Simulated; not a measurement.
# The network of 71Al₂O₃–29SiO₂ (mol %) glass

A 71Al₂O₃–29SiO₂ (mol %) glass at 2.89 g/cm³. 124 atoms were melted at 5000 K with the pair potential of Pedone and co-workers (2006) and cooled to 300 K at 50 K/ps. After that cell and atoms were relaxed with PBE, which took the density from 2.84 to 2.89 g/cm³.

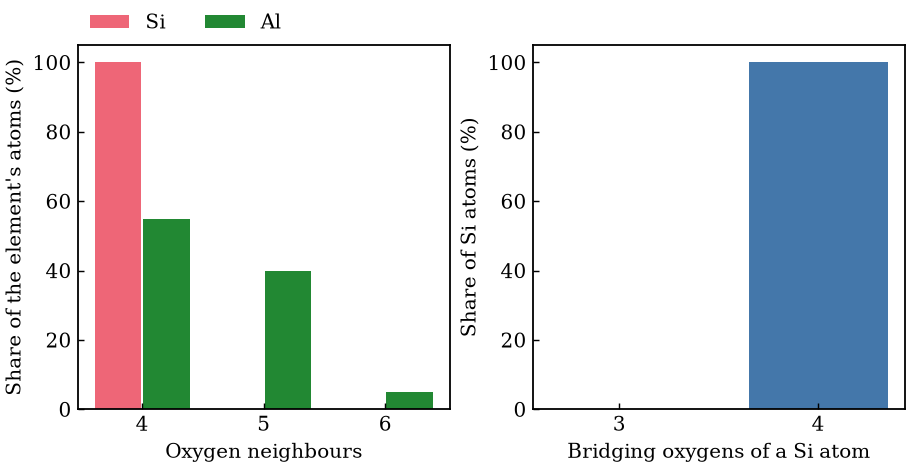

All 8 Si atoms have four oxygen neighbours. Of the 40 Al atoms 22 have four oxygen neighbours, 16 have five and 2 have six. An oxygen bridges where it is bound to two or more Si or Al atoms: all 76 oxygens do. On average a Si atom has 4.00 bridging oxygens. Of the 175 pairs of neighbouring units (each a Si or Al atom with its oxygens), 151 share a corner, 22 an edge and 2 a face.

Unless a measurement is named, the values are calculated.

The run (cell relaxation, PBE, Al10Si2O19, 124 atoms, k-mesh 1×1×1, cutoff 420 eV) took 7.3 min on 4 threads of Arm Neoverse V2, shared host.
